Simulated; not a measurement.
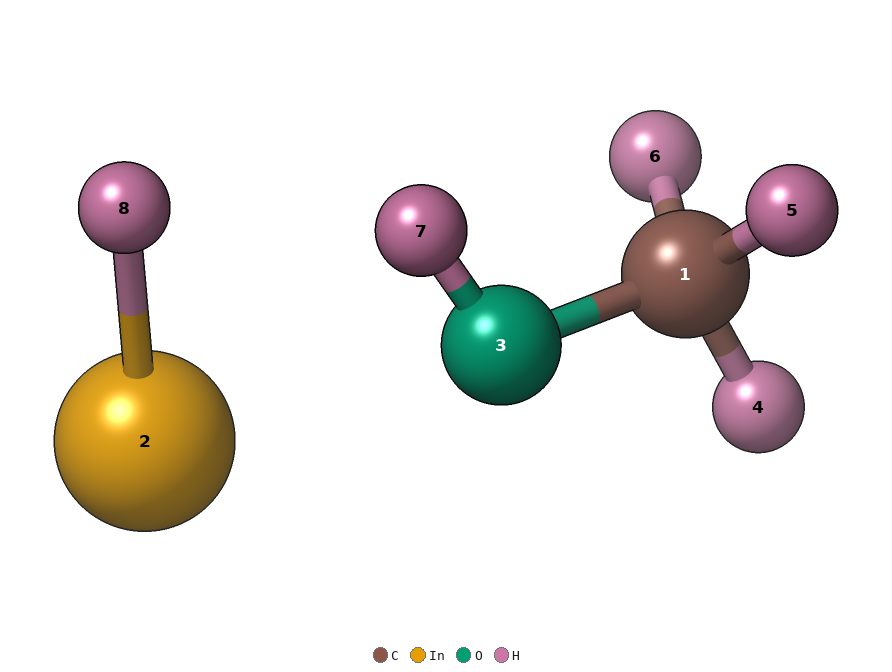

Atoms carry their numbers in the input. The geometry was computed by an optimisation with PBE0-D4/def2-TZVP. No frequency run is at hand to confirm it as a minimum.

Estimate the angles O3–C1–H4, O3–C1–H5, O3–C1–H6, H4–C1–H5, H4–C1–H6, H5–C1–H6, C1–O3–H7.

```json
{"angle": "O3–C1–H4", "degrees": "107.2"}
{"angle": "O3–C1–H5", "degrees": "111.1"}
{"angle": "O3–C1–H6", "degrees": "112.1"}
{"angle": "H4–C1–H5", "degrees": "108.7"}
{"angle": "H4–C1–H6", "degrees": "108.7"}
{"angle": "H5–C1–H6", "degrees": "109.0"}
{"angle": "C1–O3–H7", "degrees": "110.8"}
```

Time and hardware: the PBE0-D4/def2-TZVP run behind this (8 atoms in its input) took 31 s of wall time on 2 threads of Arm Neoverse V2. The host was shared with other jobs. The program was a development build.
